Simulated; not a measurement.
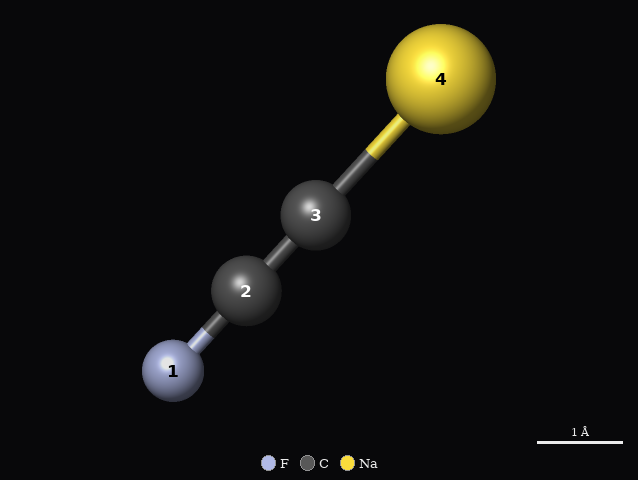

The atoms are numbered. The geometry was computed by an optimisation with PBE0-D4/def2-TZVP. No frequency run is at hand to confirm it as a minimum.

Which atoms are bonded, and how long are the bonds?

```
  bond  length (Å)
 F1–C2       1.291
 C2–C3       1.221
C3–Na4       2.201
```

The PBE0-D4/def2-TZVP run behind this (4 atoms in its input) took 9 s (wall time) on 2 threads of Arm Neoverse V1. The host was shared, so the time is rough. The program was a development build.
